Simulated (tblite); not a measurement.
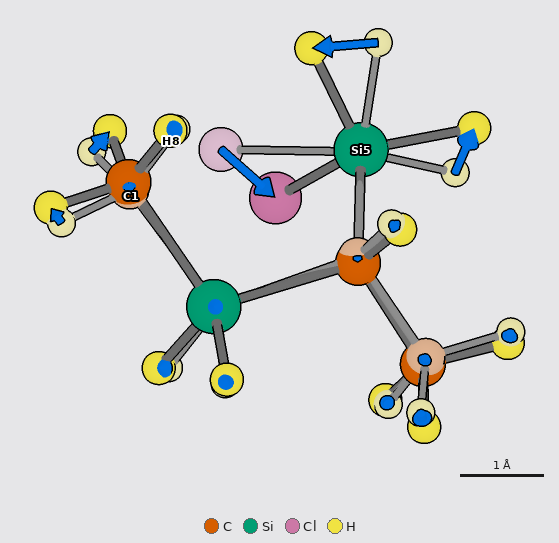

A relaxation of C₃H₁₁ClSi₂. The starting structure is drawn faded, the final one solid; blue arrows show the displacements, at their true length. The two geometries are superimposed by the best rigid fit.

A ball-and-stick model, seen at a tilt.

Method: tblite, GFN2-xTB geometry optimisation, gas phase. 

**What did the optimiser do to the structure, and how much energy did it gain?**

The atom that moves furthest after the best rigid fit is the Cl atom (0.99 Å). Largest moves by element: Cl 0.99 Å, H 0.82 Å, Si 0.18 Å, C 0.17 Å. Some distances before and after: C–Si 1.851 → 1.916 Å, Cl–Si 2.073 → 2.018 Å, C–Si 1.859 → 1.895 Å, C–H 1.123 → 1.089 Å. Bond angles that change, for instance: Si–C–H 111.7° → 106.2°, C–C–H 105.5° → 110.8°, H–C–H 113.0° → 108.0°. Among other motions, groups turn about C–Si by about 40°. After 121 geometry steps the energy has fallen by 0.373 eV.

The GFN2-xTB geometry optimisation behind this (17 atoms in its input) took 0.99 s of wall time on one thread of Arm Neoverse V1, with a peak memory of 0.18 GiB. The host was shared, so the time is rough.
